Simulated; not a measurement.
# Ga3H: a trial structure relaxed, part 2 of 3

Aim: relax Ga3H from this start, Cu3Au (L1_2) type (Pm-3m, No. 221), and see where it ends.

DFT PBE, scalar-relativistic, plane waves, PAW. The steps go on from the part before.

## 4. Full relaxation

The input, input.yaml:

```yaml
crystal:
  lattice:
    - [4.0384836554, 0.0, 0.0]
    - [0.0, 4.0384836554, 0.0]
    - [0.0, 0.0, 4.0384836554]
  atoms:
    - { symbol: Ga, position: [0.0, 0.5, 0.5] }
    - { symbol: Ga, position: [0.5, 0.0, 0.5] }
    - { symbol: Ga, position: [0.5, 0.5, 0.0] }
    - { symbol: H, position: [0.0, 0.0, 0.0] }
basis:
  ecutwfc: 420
kpoints:
  mp_grid: { grid: [12, 12, 12] }
hamiltonian:
  xc: pbe
scf:
  occupations: { method: gaussian, width: 0.1 }
output:
  forces: true
  stress: true
  eigenvalues: true
relax:
  adjacent_minimum: "off"
  f_tol: 0.01
  max_steps: 80
  cell: { stress_tol: 0.05 }
```

On the command line:

```console
> dft run input.yaml --threads 1 --pin off --max-ram 2560MiB --backend cpu --events-out ev --progress --plain --runs-dir out
```

The log of the run:

```text
Warning: RAYON_NUM_THREADS=1 ignored (pool sized by the plan → 1); use --threads N
Engine: dft, x86_64-unknown-linux-gnu
Pseudopotentials: kind: paw
Pseudopotential: Ga, paw, valence charge 13, recommended cutoff 420 eV (normal), Ga.paw
Pseudopotential: H, paw, valence charge 1, recommended cutoff 420 eV (normal), H.paw
Functional definition: PBE
  parameter kappa = 0.804
  parameter beta = 0.06672455060314922
  exchange = pbe_x(kappa = kappa, mu = beta*pi^2/3)
  correlation = pbe_c(beta = beta)
Crystal: 4 atoms, lattice volume = 65.865 Å³
Basis set: ecut = 420 eV, 1309 PW (Γ), exchange–correlation on 54×54×54 points (8 copies of the dense FFT grid, shifted against one another)
Bands: 24, of which v1, the nominal top of the filled ones, is band 20 counted from 1 (19 counted from 0)
Symmetry: 48 space group operations
Space group: Pm-3m (ITA 221), of the structure as read, at distance tolerance 4.0e-5 Å
k-points: 84 of 1728
Non-local potential: Ga, projectors of the file, l = 0: 2, l = 1: 2, l = 2: 3, l = 3: 1
Non-local potential: H, projectors of the file, l = 0: 2, l = 1: 1
PAW form: soft (Blöchl's): semilocal exchange-correlation on the pseudo side does not see the compensation charge
PAW one-centre angular grid: Ga, 590 points (default); XC on 64 Gauss nodes
PAW one-centre angular grid: H, 110 points (default); XC on 64 Gauss nodes
Initial density: superposition of atomic densities (neutral atoms: chi_scale 0, normalization atom), corrected by the library's trained network
Initial wavefunctions: pseudopotential atomic-orbital guess
Functional: x = pbe(κ = 0.804, μ = 0.2195149727645171), c = pbe(β = 0.06672455060314922)
SCF iter   1: F=—  HF=-11363.279149 eV  |F-HF|=—  |Δ(HF+E_count)|=         —  Δρ=1.71e-3  dr2=3.08e-3  ethr=1.77e-3  ⟨swp⟩=5.4  Hψ=7580  notcnv=0
preconditioner: auto → Kerker (q_TF=auto, 2.511 Å⁻¹)  [metal: Δε(μ)=0.010 eV  Ē_g=14.895 eV  σ=0.100 eV  W_gap=0.05  n_scr=18 (ndim 8)  ℏωp=28.9 eV  f_vac=0.000  D(μ)=2.22/eV (n_scr^D=18)]
SCF iter   2: F=—  HF=-11363.277776 eV  |F-HF|=—  |Δ(HF+E_count)|=   1.37e-3  Δρ=8.20e-4  dr2=7.85e-4  ethr=7.71e-6  ⟨swp⟩=1.9  Hψ=2897  notcnv=0
SCF iter   3: F=—  HF=-11363.277835 eV  |F-HF|=—  |Δ(HF+E_count)|=   5.92e-5  Δρ=3.83e-4  dr2=8.44e-5  ethr=1.96e-6  ⟨swp⟩=2.5  Hψ=3793  notcnv=0
SCF iter   4: F=—  HF=-11363.277817 eV  |F-HF|=—  |Δ(HF+E_count)|=   1.84e-5  Δρ=2.04e-4  dr2=2.60e-5  ethr=2.11e-7  ⟨swp⟩=2.0  Hψ=3450  notcnv=0
SCF iter   5: F=—  HF=-11363.277823 eV  |F-HF|=—  |Δ(HF+E_count)|=   6.53e-6  Δρ=4.65e-5  dr2=1.08e-6  ethr=6.49e-8  ⟨swp⟩=2.0  Hψ=2387  notcnv=0
SCF iter   6: F=-11363.277823 eV  HF=-11363.277823 eV  |F-HF|=6.85e-9  |Δ(HF+E_count)|=   4.00e-7  Δρ=1.02e-5  dr2=3.87e-8  ethr=2.50e-10  ⟨swp⟩=3.2  Hψ=8390  notcnv=0
SCF 1 converged in 6 iterations: F = -11363.277823 eV  dr2 = 3.87e-8
relax step   1: F+E_penalty+E_count = -11363.27782290 eV  Δ(F+E_penalty+E_count) = +0.000e0 eV  max|allowed force component| = 2.455e-29 eV/Å  Δτ_max = 0.0000 Å  P = -1.934 GPa  Ω = 65.865 Å³  (6 SCF iters, dr2 threshold 1.00e-7 eV, accepted)
Crystal: 4 atoms, lattice volume = 62.961 Å³
Basis set: ecut = 420 eV, 1237 PW (Γ), exchange–correlation on 54×54×54 points (8 copies of the dense FFT grid, shifted against one another)
Initial density: handed on by an earlier stage of this run
Initial wavefunctions: those handed on with the density
iter 1 solved again at ethr=3.24e-6 eV; its pass at ethr=3.10e-3 eV (dr2=1.30e-3 eV) is discarded
SCF iter   1: F=—  HF=-11363.298163 eV  |F-HF|=—  |Δ(HF+E_count)|=         —  Δρ=1.41e-3  dr2=1.33e-3  ethr=3.24e-6  ⟨swp⟩=1.1  Hψ=10364  notcnv=0
preconditioner: auto → Kerker (q_TF=auto, 2.530 Å⁻¹)  [metal: Δε(μ)=0.014 eV  Ē_g=15.009 eV  σ=0.100 eV  W_gap=0.08  n_scr=18 (ndim 8)  ℏωp=29.6 eV  f_vac=0.000  D(μ)=2.21/eV (n_scr^D=18)]
SCF iter   2: F=—  HF=-11363.297854 eV  |F-HF|=—  |Δ(HF+E_count)|=   3.09e-4  Δρ=8.79e-4  dr2=4.72e-4  ethr=3.24e-6  ⟨swp⟩=2.7  Hψ=3455  notcnv=0
SCF iter   3: F=—  HF=-11363.297777 eV  |F-HF|=—  |Δ(HF+E_count)|=   7.75e-5  Δρ=3.93e-4  dr2=1.17e-4  ethr=1.18e-6  ⟨swp⟩=2.9  Hψ=3950  notcnv=0
SCF iter   4: F=—  HF=-11363.297735 eV  |F-HF|=—  |Δ(HF+E_count)|=   4.20e-5  Δρ=7.76e-5  dr2=4.73e-6  ethr=2.93e-7  ⟨swp⟩=2.0  Hψ=3662  notcnv=0
SCF iter   5: F=-11363.297734 eV  HF=-11363.297734 eV  |F-HF|=1.25e-7  |Δ(HF+E_count)|=   2.33e-7  Δρ=1.55e-5  dr2=2.50e-7  ethr=1.00e-9  ⟨swp⟩=3.1  Hψ=8120  notcnv=0
SCF 2 converged in 5 iterations: F = -11363.297734 eV  dr2 = 2.50e-7
relax step   2: F+E_penalty+E_count = -11363.29773429 eV  Δ(F+E_penalty+E_count) = -1.991e-2 eV  max|allowed force component| = 4.520e-30 eV/Å  Δτ_max = 0.0000 Å  P = -0.043 GPa  Ω = 62.961 Å³  energy of the carried Pulay correction = +1.207e-3 eV  (5 SCF iters, dr2 threshold 4.00e-7 eV, accepted)
Initial wavefunctions: pseudopotential atomic-orbital guess (no wavefunctions were taken with the density)
iter 1 solved again at ethr=1.46e-7 eV; its pass at ethr=3.10e-3 eV (dr2=5.83e-5 eV) is discarded
SCF iter   1: F=—  HF=-11363.296540 eV  |F-HF|=—  |Δ(HF+E_count)|=         —  Δρ=6.64e-5  dr2=8.25e-7  ethr=1.46e-7  ⟨swp⟩=2.9  Hψ=12298  notcnv=0
preconditioner: auto → Kerker (q_TF=auto, 2.530 Å⁻¹)  [metal: Δε(μ)=0.017 eV  Ē_g=15.041 eV  σ=0.100 eV  W_gap=0.10  n_scr=18 (ndim 8)  ℏωp=29.6 eV  f_vac=0.000  D(μ)=2.21/eV (n_scr^D=18)]
SCF iter   2: F=—  HF=-11363.296548 eV  |F-HF|=—  |Δ(HF+E_count)|=   7.81e-6  Δρ=6.66e-5  dr2=1.15e-6  ethr=2.06e-9  ⟨swp⟩=2.0  Hψ=3715  notcnv=0
SCF iter   3: F=—  HF=-11363.296548 eV  |F-HF|=—  |Δ(HF+E_count)|=   6.12e-7  Δρ=2.19e-5  dr2=1.40e-7  ethr=2.06e-9  ⟨swp⟩=2.0  Hψ=3654  notcnv=0
SCF iter   4: F=—  HF=-11363.296548 eV  |F-HF|=—  |Δ(HF+E_count)|=   3.53e-8  Δρ=3.29e-6  dr2=6.91e-9  ethr=3.50e-10  ⟨swp⟩=2.0  Hψ=3714  notcnv=0
SCF iter   5: F=—  HF=-11363.296548 eV  |F-HF|=—  |Δ(HF+E_count)|=   1.03e-8  Δρ=9.52e-7  dr2=8.21e-10  ethr=1.73e-11  ⟨swp⟩=2.0  Hψ=3716  notcnv=0
SCF iter   6: F=—  HF=-11363.296548 eV  |F-HF|=—  |Δ(HF+E_count)|=  6.73e-11  Δρ=2.43e-7  dr2=5.27e-11  ethr=2.05e-12  ⟨swp⟩=2.0  Hψ=2429  notcnv=0
SCF iter   7: F=-11363.296548 eV  HF=-11363.296548 eV  |F-HF|=5.46e-12  |Δ(HF+E_count)|=  3.64e-12  Δρ=4.89e-8  dr2=1.23e-12  ethr=1.00e-12  ⟨swp⟩=4.0  Hψ=6240  notcnv=0
SCF 3 converged in 7 iterations: F = -11363.296548 eV  dr2 = 1.23e-12
relax step   3: F+E_penalty+E_count = -11363.29654829 eV  Δ(F+E_penalty+E_count) = +1.186e-3 eV  max|allowed force component| = 8.673e-30 eV/Å  Δτ_max = 0.0000 Å  P = -0.044 GPa  Ω = 62.961 Å³  stress off target by 4.42e-2 GPa  SCF on the basis re-selected at this cell (its energy is not comparable with the rows above)  (7 SCF iters)
basis re-selected at this cell: Δ(F+E_penalty+E_count) = +1.186e-3 eV, ΔP = -0.002 GPa vs the last step (what re-selecting the basis moved, of the pressure what is left beyond the Pulay correction that the steps carried, after the strain that the cell walked since its last selection, with what the two solves' SCF thresholds leave and, on support functions, any second-order correction that the steps lacked; it is no measure of the basis error at this ecutwfc). This SCF's stress stands 4.42e-2 GPa from its target on what of the cell is left free (relax.cell.stress_tol is 5.00e-2 GPa) and its largest allowed force component is 8.67e-30 eV/Å (relax.f_tol is 1.00e-2 eV/Å): within both
SCF converged after 7 iterations
Free energy (F): -11363.296548 eV
Harris-Foulkes:  -11363.296548 eV  (|F-HF|=5.46e-12)
Internal energy: -11363.285520 eV  (E = F + TS)
E sigma→0 (E₀):  -11363.291034 eV
Entropy (-TS):   -0.011028 eV (-2.757 meV/atom)
Fermi energy:    8.508566 eV
--- Per-component energies (eV) ---
  E_band       = -148.737243
  E_kinetic    = 355.299911
  E_local      = -5737.333072  (includes V_loc(G=0)·N_el)
  E_nonlocal   = 1267.828784
  E_hartree    = 2683.722212
  E_xc         = -216.110978
  E_vxc        = -184.704891  (∫ρ·V_xc dr)
  E_paw        = -5956.900105  (= ΣΔE_a)
  E_vpaw       = -1217.271055  (= ΣTr[D̂ρ^β])
  E_aug_tail   = -0.001255  (compensation charges beyond the density's cutoff)
  E_ewald      = -3759.791018
  E_smearing   = -0.011028  (= −TS)
  E_closure    = 0.000000  (closes the sum)
  Σ components = -11363.296548   (vs F -11363.296548, Δ=0.00e0)
--- Forces (eV/Å), atoms counted from 1 ---
  atom   1  Ga    -0.00000000    -0.00000000     0.00000000
  atom   2  Ga     0.00000000    -0.00000000     0.00000000
  atom   3  Ga    -0.00000000     0.00000000    -0.00000000
  atom   4  H     -0.00000000     0.00000000    -0.00000000
  max |Σ_I F_I| component: 9.48e-30 eV/Å
--- Stress (GPa, compression-positive) ---
       -0.044202       0.000000       0.000000
        0.000000      -0.044202      -0.000000
        0.000000      -0.000000      -0.044202
  P = ⅓ Tr σ = -0.0442 GPa (-0.442 kbar)
--- Band table (eV; the first three rows and the last of 84) ---
  k-point 0: bands = ["-6.6431", "-6.6180", "-6.6180", "-6.6180", "-6.4898", "-6.4898", "-6.2947", "-6.2947", "-6.2947", "-6.1973", "-6.1973", "-6.1473", "-6.0830", "-6.0830", "-6.0830", "-2.3991", "7.0717", "7.0717", "7.0717", "7.3389", "7.3389", "7.4042", "15.1383", "15.1383"]
  k-point 1: bands = ["-6.6356", "-6.6163", "-6.6105", "-6.6105", "-6.4883", "-6.4840", "-6.2963", "-6.2953", "-6.2953", "-6.2023", "-6.1971", "-6.1516", "-6.0931", "-6.0931", "-6.0830", "-2.3350", "5.7370", "7.1424", "7.1424", "7.3864", "7.4257", "8.7654", "14.7488", "14.8589"]
  k-point 2: bands = ["-6.6143", "-6.6117", "-6.5884", "-6.5884", "-6.4841", "-6.4673", "-6.3008", "-6.2971", "-6.2971", "-6.2172", "-6.1967", "-6.1640", "-6.1222", "-6.1222", "-6.0830", "-2.1425", "4.3754", "7.3512", "7.3512", "7.5258", "7.5339", "10.3104", "13.9001", "14.0607"]
  k-point 83: bands = ["-6.5392", "-6.5392", "-6.5392", "-6.5125", "-6.4614", "-6.4614", "-6.4614", "-6.2552", "-6.2552", "-6.2552", "-6.2512", "-6.2512", "-6.1283", "-6.1283", "-6.1283", "3.9621", "4.0294", "4.0294", "4.0294", "6.0031", "6.1039", "6.1039", "6.1039", "20.3440"]
--- Relaxed structure (2 steps of the walk, 2 accepted, 1 SCFs on fresh bases) ---
  F+E_penalty+E_count = -11363.29654829 eV   max|allowed force component| = 8.673e-30 eV/Å   (the final SCF, on the basis selected at the relaxed cell)
  cell:  # Å, volume = 62.9612 Å³
    - [3.9782392760382477, 7.703719777548943e-34, -2.5679065925163143e-34]
    - [7.703719777548943e-34, 3.9782392760382477, 6.419766481290786e-35]
    - [-2.5679065925163143e-34, 0.0, 3.9782392760382477]
  atoms:
    - { symbol: Ga, position: [1.875287587402064e-35, 0.5, 0.5] }
    - { symbol: Ga, position: [0.5, -4.09831062147468e-36, 0.5] }
    - { symbol: Ga, position: [0.5, 0.5, 1.2419123095377202e-37] }
    - { symbol: H, position: [-3.539450082182699e-35, 3.849928159567146e-36, -1.8628684643066836e-36] }
```

It took 29 s on 1 thread of AMD EPYC 7R43 (Zen 3), shared host; peak memory 0.46 GiB.

Step by step:

```csv
step,E - E(step 1) (eV/cell),largest force component (eV/Å),pressure (GPa),volume (Å³)
1,0.0000,0.0000,-1.93,65.87
2,-0.0199,0.0000,-0.04,62.96
3,-0.0187,0.0000,-0.04,62.96
```

Step 1 is the start. Step 3 repeats the geometry before it on a plane-wave basis chosen anew for that cell, so its energy need not be comparable with the rows above.

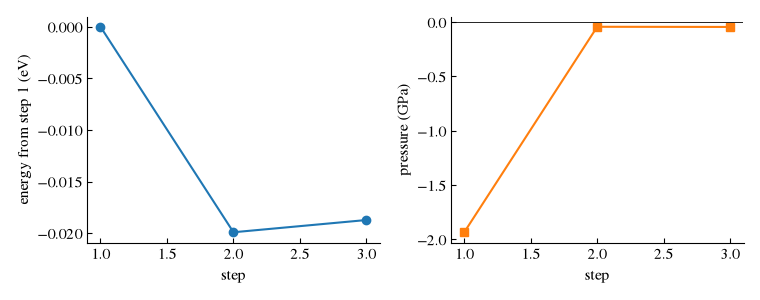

Energy and pressure along the relaxation.

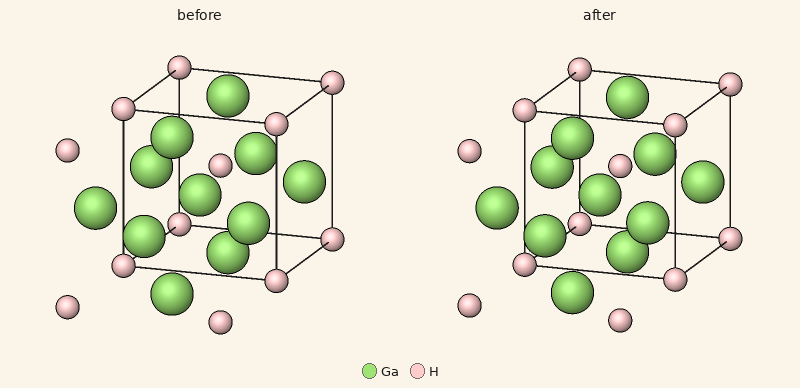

The structure before (left) and after (right) the relaxation, drawn at the same scale. The change is too small to see at this scale.

|  | before | after | change |
| --- | --- | --- | --- |
| a (Å) | 4.038 | 3.978 | -1.5 % |
| b (Å) | 4.038 | 3.978 | -1.5 % |
| c (Å) | 4.038 | 3.978 | -1.5 % |
| volume (Å³/atom) | 16.47 | 15.74 | -4.4 % |
| shortest distance (Å) | 2.856 | 2.813 | -1.5 % |
| space group (0.01 Å) | Pm-3m | Pm-3m | same |

The run keeps the 48 symmetry operations of the start, so it could not have lowered the symmetry.

## 5. A further run, with the input changed

The input, input.yaml:

```yaml
crystal:
  lattice:
    - [3.978239276, 0.0, 0.0]
    - [0.0, 3.978239276, 0.0]
    - [0.0, 0.0, 3.978239276]
  atoms:
    - { symbol: Ga, position: [0.0, 0.5, 0.5] }
    - { symbol: Ga, position: [0.5, 0.0, 0.5] }
    - { symbol: Ga, position: [0.5, 0.5, 0.0] }
    - { symbol: H, position: [0.0, 0.0, 0.0] }
basis:
  ecutwfc: 420
kpoints:
  mp_grid: { grid: [12, 12, 12] }
hamiltonian:
  xc: pbe
scf:
  occupations: { method: gaussian, width: 0.1 }
  max_iter: 60
output:
  forces: true
  eigenvalues: true
  stress: true
magnetization:
  spin_polarized: true
  initial_magnetization: 1
```

On the command line:

```console
> dft run input.yaml --threads 1 --pin off --max-ram 2560MiB --backend cpu --events-out ev --progress --plain --runs-dir out
```

The log of the run, cut to the lines that bear on the results:

```text
Warning: RAYON_NUM_THREADS=1 ignored (pool sized by the plan → 1); use --threads N
[...]
Pseudopotentials: kind: paw
Pseudopotential: Ga, paw, valence charge 13, recommended cutoff 420 eV (normal), Ga.paw
Pseudopotential: H, paw, valence charge 1, recommended cutoff 420 eV (normal), H.paw
Functional definition: PBE
[...]
Crystal: 4 atoms, lattice volume = 62.961 Å³
Basis set: ecut = 420 eV, 1237 PW (Γ), exchange–correlation on 54×54×54 points (8 copies of the dense FFT grid, shifted against one another)
[...]
WARN: the starting moments were not kept: the SCF closed with an absolute magnetisation of 1.4e-5 μB, where they sum to 1 μB in size (4 sites). That is at most 0.1 of that sum. Measured as dr2_m measures the in/out step, that magnetisation stands 2.7e-11 eV from none, at or under the [...]
E sigma→0 (E₀):  -11363.291034 eV
Entropy (-TS):   -0.011028 eV (-2.757 meV/atom)
Fermi energy:    8.508566 eV
[...]
--- Forces (eV/Å), atoms counted from 1 ---
  atom   1  Ga     0.00000000    -0.00000000    -0.00000000
  atom   2  Ga     0.00000000    -0.00000000    -0.00000000
  atom   3  Ga     0.00000000    -0.00000000    -0.00000000
  atom   4  H     -0.00000000     0.00000000     0.00000000
[...]
--- Stress (GPa, compression-positive) ---
       -0.044203      -0.000000       0.000000
        0.000000      -0.044203       0.000000
        0.000000       0.000000      -0.044203
  P = ⅓ Tr σ = -0.0442 GPa (-0.442 kbar)
--- Band table (eV; the first three rows and the last of 168) ---
[... band rows left out ...]
[...]
```

Wall time 43 s (1 thread of AMD EPYC 7R43 (Zen 3), shared host); peak memory 0.46 GiB.

## 6. Can this result be trusted?

The program finished normally, with warnings (seeded moment not kept). Its log warns: «the starting moments were not kept: the SCF closed with an absolute magnetisation of 1.4e-5 μB, where they sum to 1 μB in size (4 sites) ...»

Look at the input: magnetization.spin_polarized is true; magnetization.initial_magnetization is 1. What could go wrong: unrealistic starting moment. The run ends with a total moment of 0.00 μB. No harm here: the energy lies within 1 meV an atom of the sound run's.

To undo it: delete magnetization.spin_polarized and magnetization.initial_magnetization (the default then holds).

```
    run     ending  energy change  pressure (GPa)  gap (eV)  force (eV/Å)  cycles  time
 step 4  converged              0             0.0      0.00          0.00       -  29 s
altered  converged   0.0 meV/atom             0.0      0.00          0.00      15  43 s
```

With the changed spin polarisation the energy stays within 0.5 meV/atom: no moment survives, so both runs end on the same non-magnetic state.

## 7. Reference for the rattle test

The input, input.yaml:

```yaml
crystal:
  lattice:
    - [3.978239276, 0.0, 0.0]
    - [0.0, 3.978239276, 0.0]
    - [0.0, 0.0, 7.9564785521]
  atoms:
    - { symbol: Ga, position: [0.0, 0.5, 0.25] }
    - { symbol: Ga, position: [0.0, 0.5, 0.75] }
    - { symbol: Ga, position: [0.5, 1.0, 0.25] }
    - { symbol: Ga, position: [0.5, 1.0, 0.75] }
    - { symbol: Ga, position: [0.5, 0.5, 0.0] }
    - { symbol: Ga, position: [0.5, 0.5, 0.5] }
    - { symbol: H, position: [0.0, 0.0, 0.5] }
    - { symbol: H, position: [1.0, 0.0, 1.0] }
basis:
  ecutwfc: 420
kpoints:
  mp_grid: { grid: [6, 6, 4] }
hamiltonian:
  xc: pbe
scf:
  occupations: { method: gaussian, width: 0.1 }
output:
  forces: true
  stress: true
  eigenvalues: true
```

On the command line:

```console
> dft run input.yaml --threads 1 --pin off --max-ram 2560MiB --backend cpu --events-out ev --progress --plain --runs-dir out
```

The log of the run, cut to the lines that bear on the results:

```text
[...]
SCF converged after 8 iterations
Free energy (F): -22726.638821 eV
[...]
E sigma→0 (E₀):  -22726.631551 eV
Entropy (-TS):   -0.014541 eV (-1.818 meV/atom)
Fermi energy:    8.445897 eV
[...]
--- Forces (eV/Å), atoms counted from 1 ---
  atom   1  Ga     0.00000000     0.00000000     0.00000000
  atom   2  Ga     0.00000000     0.00000000     0.00000000
  atom   3  Ga     0.00000000     0.00000000     0.00000000
[...]
  atom   5  Ga     0.00000000    -0.00000000    -0.00000000
  atom   6  Ga     0.00000000    -0.00000000    -0.00000000
  atom   7  H      0.00000000     0.00000000    -0.00000000
  atom   8  H      0.00000000     0.00000000    -0.00000000
[...]
--- Stress (GPa, compression-positive) ---
        0.895587       0.000000      -0.000000
        0.000000       0.895587       0.000000
       -0.000000       0.000000       0.392290
  P = ⅓ Tr σ = 0.7278 GPa (7.278 kbar)
--- Band table (eV; the first three rows and the last of 30) ---
[...]
```

Run time: 16 s. Hardware: 1 thread of AMD EPYC 7R43 (Zen 3), shared host; peak memory 0.47 GiB.

The cell is 2 times the relaxed one, so that distortions of longer period can show.

(Continued in part 3 of 3.)
